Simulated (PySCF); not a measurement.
Run report: WH$_{7}$O$_{2}$ (charge −1), single-point calculation

System: WH$_{7}$O$_{2}$, charge −1, multiplicity 3.
Method: UKS PBE, W def2-SVP with ECP60, H def2-SVP, O def2-SVP; non-relativistic Hamiltonian with a scalar-relativistic core potential; density fitting (PySCF 2.14.0).

It belongs to a series of runs on one base structure; here: guess = smeared.

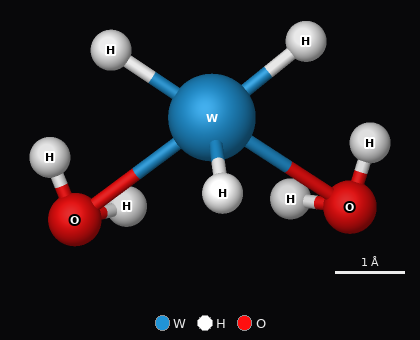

The input geometry (ball-and-stick view, seen at a tilt). Sticks mark near contacts. Bond lengths as drawn: H–O 0.99 to 1.04 Å, H–W 1.73 to 1.78 Å and O–W 2.56 Å.

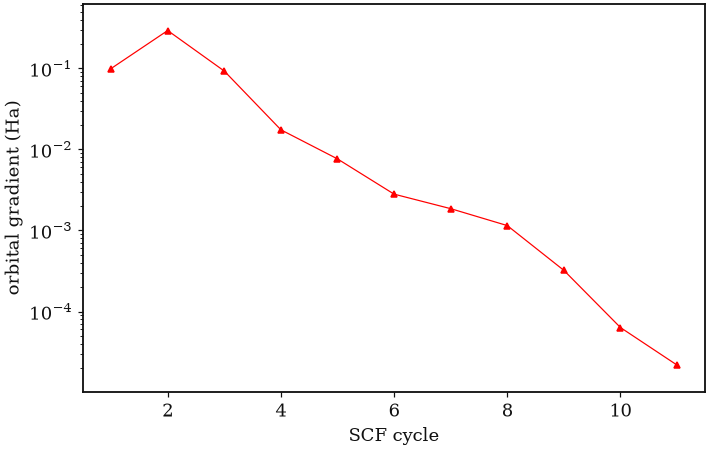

Convergence of the self-consistent field: orbital gradient against the SCF cycle. The residual comes down, with one marked jump up, by a factor of about 3, at step 2.

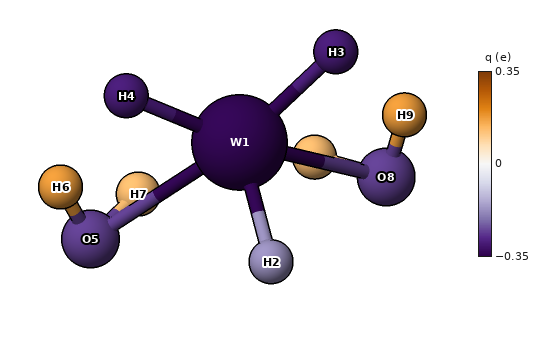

Mulliken charges, as the colour of each atom (ball-and-stick view, seen at a tilt; atoms are numbered from 1 in the order of the input; Mulliken charges depend strongly on the basis). By element: W −0.34, H −0.29 to +0.17 and O −0.25 e.

The input and output of the run follow.

## The input
```python
mol = gto.M(atom='''
W      0.06606     0.06606     0.04244
H     -0.36013    -0.36013     1.66614
H      1.77700    -0.25051    -0.32415
H     -0.25051     1.77700    -0.32415
O     -2.46695     0.39406    -0.15556
H     -2.06405     1.26463    -0.38786
H     -1.93180    -0.22590    -0.79520
O      0.39406    -2.46695    -0.15556
H      1.26463    -2.06405    -0.38786
H     -0.22590    -1.93180    -0.79520''',
    basis={'W': 'def2-SVP', 'H': 'def2-SVP', 'O': 'def2-SVP'},
    ecp={'W': 'def2-SVP'},
    charge=-1, spin=2)
mf = dft.UKS(mol, xc='PBE')
mf.grids.atom_grid = (50, 194)  # f atoms: at least (60, 302), unpruned
mf = mf.density_fit()  # W def2-universal-JKFIT, H def2-universal-JKFIT, O def2-universal-JKFIT
mf.conv_tol = 1e-08; mf.max_cycle = 55
mf.kernel(dm0)
```

The script is an equivalent of the set-up of the self-consistent field. The run itself was carried out by a driver, which started from the orbitals of the step before it where there was one and computed the further properties.

Launched with:
```bash
OMP_NUM_THREADS=2 python <driver script>
```

## The program's output
```
init E= -221.292785158933
  HOMO = 0.0336491928916  LUMO = 0.0636481310058  gap/eV = 0.81631
cycle= 1 E= -221.381185686903  delta_E= -0.0884  |g|= 0.0998  |ddm|= 0.808
  HOMO = 0.0898989326527  LUMO = 0.125325656165  gap/eV = 0.96401
cycle= 2 E= -221.32772269541  delta_E= 0.0535  |g|= 0.294  |ddm|= 0.957
  HOMO = 0.0615510208031  LUMO = 0.0989448501695  gap/eV = 1.01754
cycle= 3 E= -221.38350380901  delta_E= -0.0558  |g|= 0.0929  |ddm|= 0.747
  HOMO = 0.058672765299  LUMO = 0.102770016824  gap/eV = 1.19995
cycle= 4 E= -221.389013943526  delta_E= -0.00551  |g|= 0.0175  |ddm|= 0.17
  HOMO = 0.0572009622813  LUMO = 0.10291844135  gap/eV = 1.24404
cycle= 5 E= -221.389199841204  delta_E= -0.000186  |g|= 0.00765  |ddm|= 0.0348
  HOMO = 0.0571593187206  LUMO = 0.102834312906  gap/eV = 1.24288
cycle= 6 E= -221.389243123321  delta_E= -4.33e-05  |g|= 0.00281  |ddm|= 0.0177
  HOMO = 0.0571718827425  LUMO = 0.10311912646  gap/eV = 1.25029
cycle= 7 E= -221.389262973618  delta_E= -1.99e-05  |g|= 0.00186  |ddm|= 0.0209
  HOMO = 0.0570717006494  LUMO = 0.103047078756  gap/eV = 1.25105
cycle= 8 E= -221.389271470528  delta_E= -8.5e-06  |g|= 0.00115  |ddm|= 0.0132
  HOMO = 0.0569029620196  LUMO = 0.102920706375  gap/eV = 1.25221
cycle= 9 E= -221.389274876581  delta_E= -3.41e-06  |g|= 0.000322  |ddm|= 0.0118
  HOMO = 0.0568578390149  LUMO = 0.102899750897  gap/eV = 1.25286
cycle= 10 E= -221.389275077813  delta_E= -2.01e-07  |g|= 6.34e-05  |ddm|= 0.00288
  HOMO = 0.0568480874071  LUMO = 0.102888442009  gap/eV = 1.25282
cycle= 11 E= -221.389275085636  delta_E= -7.82e-09  |g|= 2.18e-05  |ddm|= 0.00055
  HOMO = 0.0568504438953  LUMO = 0.102885247357  gap/eV = 1.25267
Extra cycle  E= -221.389275083862  delta_E= 1.77e-09  |g|= 5.73e-05  |ddm|= 0.000155
converged SCF energy = -221.389275083862  <S^2> = 2.0941449  2S+1 = 3.0621201
```

## Results in brief

| quantity | value |
| --- | --- |
| outcome | converged |
| total energy | −221.389275 hartree |
| ⟨S²⟩ | 2.094 |
| largest force (length of the vector) | 0.008 eV/Å |
| hardware | 2 threads of Arm Neoverse V2, 24 GiB of memory available, shared host |
| wall time | 5.5 s (CPU time 11 s) |
| peak memory | 2.2 GiB |

Settings noted for this run: guess = smeared. The highest filled orbital lies above zero: either the extra electron isn't bound at this level, or the self-interaction error of the functional lifts the level.
